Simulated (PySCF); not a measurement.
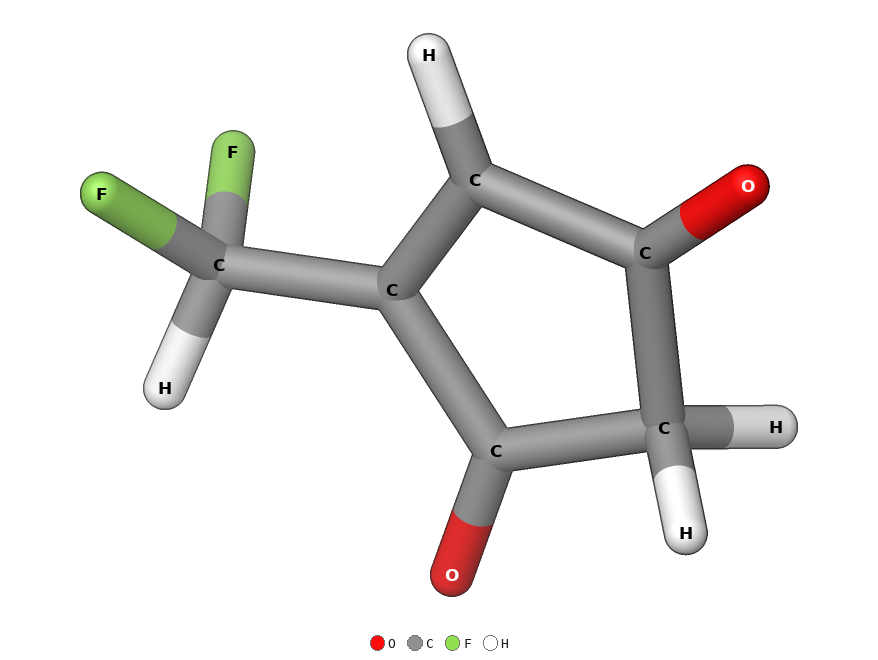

Rendered structure (stick style). Every bond is drawn as one stick, whatever its order.

The computed structure is the end point of a GFN2-xTB optimisation. No frequency run is at hand to confirm it as a minimum.

**Give the formula.**

C₆H₄F₂O₂, 14 atoms: 6 carbon, 4 hydrogen, 2 fluorine and 2 oxygen.

**Name some functional groups or characteristic bonds that it holds.**

Among them: ketone, alkene, C–F bond.

**Give a SMILES string for it.**

O=C1C=C(C(F)F)C(=O)C1

**Give the symmetry (Schoenflies symbol).**

C1.

**Count the bonded pairs by element.**

6 C–C, 4 C–H, 2 C–O, 2 C–F.

More results for the same structure follow; atom numbers are the same in all pictures, views and colours differ.

**Geometry**

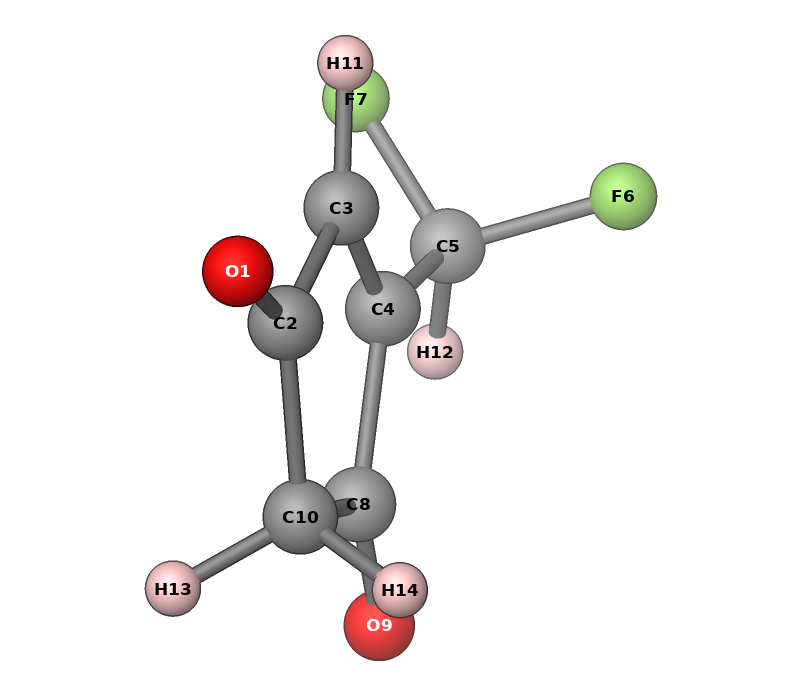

C8 lies behind C10. The molecule seen a little off the C10–C8 bond, C10 in front. Depth is shown by fading: the farther an atom, the more it takes the colour of the background. No frequency run is at hand to confirm it as a minimum.

**What is the torsion angle C2–C10–C8–O9? The sign is positive where the front bond must turn clockwise to cover the back bond.**

−177°, antiperiplanar (anti).

**Electronic properties**

No frequency run is at hand to confirm it as a minimum. Level of theory: PBE0/def2-SVPD, gas phase (PySCF 2.14.0). Excitations: vertical, linear response.

**Estimate the dipole moment.**

0.51 D.

**Give the brightest of the 6 lowest singlets at this level.**

5.72 eV.

**Give the HOMO–LUMO gap at this level.**

4.59 eV.

**Estimate the mean static polarisability.**

75.3 bohr³.

**Ring current**

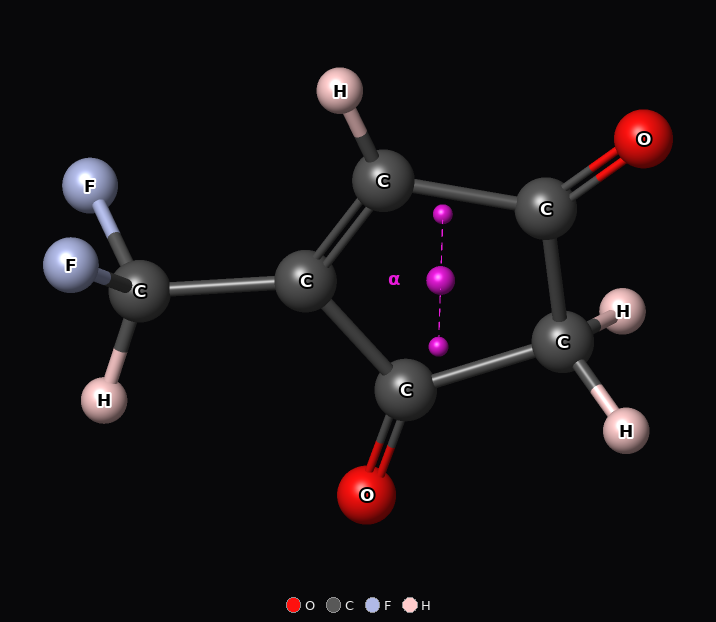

The small points mark where nucleus-independent chemical shifts (NICS) were computed: at the centre of each lettered ring and 1 Å above and below it. No frequency run is at hand to confirm it as a minimum. Level of theory: GIAO PBE0/pcSseg-1 NMR shielding, non-relativistic, gas phase (PySCF 2.14.0).

Give NICS(0), NICS(1) and the out-of-plane component NICS(1)zz for each ring (means of the two sides).

```csv
ring,members,NICS(0),NICS(1),NICS(1)zz
α,C5,6.4,−2.5,−3.3
```

Values in ppm.

**What do the values say about the ring currents?**

Ring α: weak, as in a non-aromatic ring. NICS is one index among several.

**Quadrupole coupling**

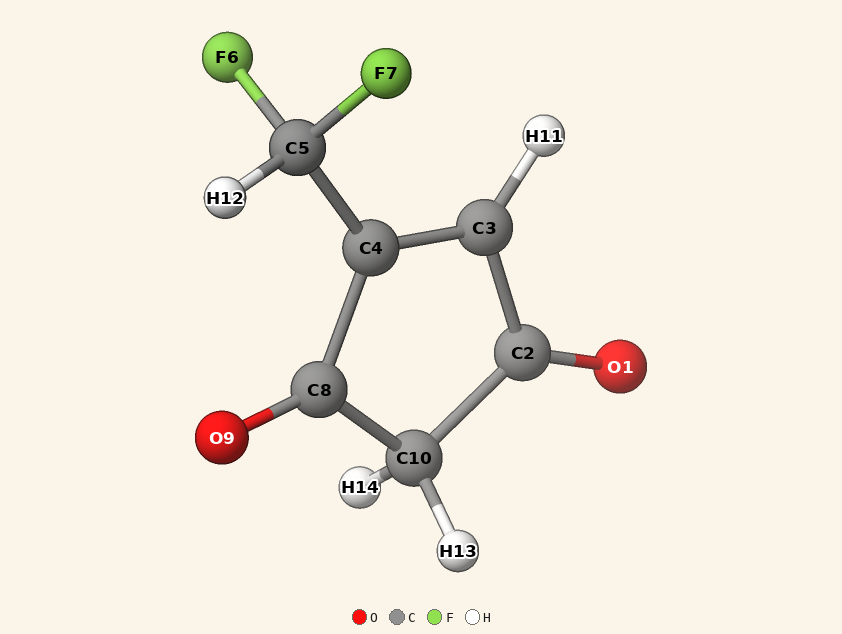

No frequency run is at hand to confirm it as a minimum. Electric field gradients from the ground-state density, PBE0/pcSseg-1 (PySCF 2.14.0), non-relativistic apart from any core potentials.

Give the largest field-gradient component, the quadrupole coupling constant and the asymmetry for 17O at O1 (Q = −25.6 mb), 17O at O9 (Q = −25.6 mb).

```csv
atom,V_zz (a.u.),e²qQ/h (MHz),η
O1,−2.015,12.12,0.53
O9,−1.949,11.72,0.50
```

Wall-clock times with 14 atoms in the input: PBE0/pcSseg-1 NMR shielding, 31 s; TDDFT PBE0/def2-SVPD, 53 s. They ran on one thread of Arm Neoverse V2. Each time covers all that its run computed. The hosts were shared with other jobs.
